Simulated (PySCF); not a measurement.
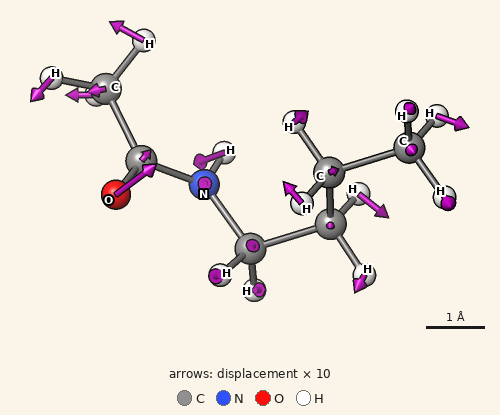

A relaxation of C$_{6}$H$_{13}$NO. The starting structure is drawn; purple arrows show the displacements, magnified 10 times. The two geometries are superimposed by the best rigid fit.

The picture is a ball-and-stick view, seen at a tilt.

The start comes from GFN2-xTB.

Level of theory: PBE0-D3(BJ)/def2-SVP geometry optimisation, gas phase in PySCF 2.14.0, density-fitted response routines. 

Describe the change and its energy.

After 5 geometry steps the energy has fallen by 0.054 eV. The largest force component goes from 0.64 to 0.011 eV/Å. The largest move after the best rigid fit is that of the O atom, 0.10 Å. Largest moves by element: O 0.10 Å, H 0.10 Å, C 0.04 Å, N 0.03 Å. Some distances before and after: C–H 1.094 → 1.107 Å, C–N 1.354 → 1.364 Å, C–C 1.529 → 1.524 Å. Among the angles between lasting bonds that change: H–C–H 107.7° → 105.6°.

The PBE0-D3(BJ)/def2-SVP geometry optimisation behind this (21 atoms in its input) took 78 s of wall time on one thread (processor not recorded).
